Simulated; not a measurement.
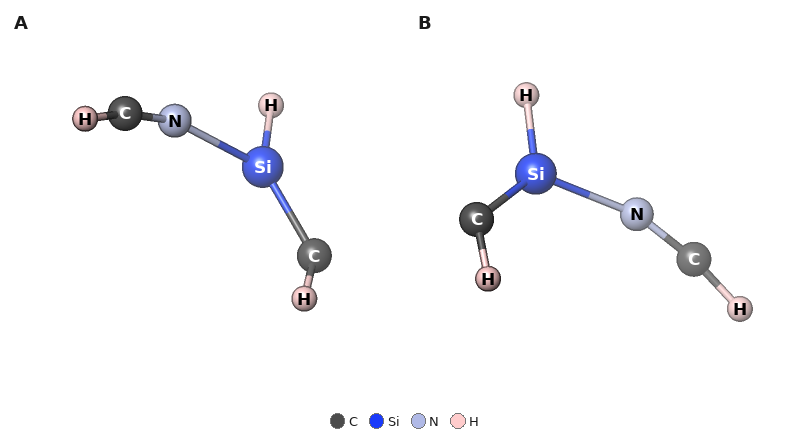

Depth is shown by fading: the farther an atom, the more it takes the colour of the background. The geometry was computed by an optimisation with PBE-D4/def2-SVP. No frequency run is at hand to confirm it as a minimum.

> Are A and B the same structure? If not, how do they differ?

Yes. They are the same structure, C2H3NSi, seen from two directions. With point group Cs it is achiral, so its mirror image would be the same too.

The run behind this (7 atoms in its input) took 27 s on 2 threads of Intel Xeon 6975P-C. The host was shared, and the program was a development build.
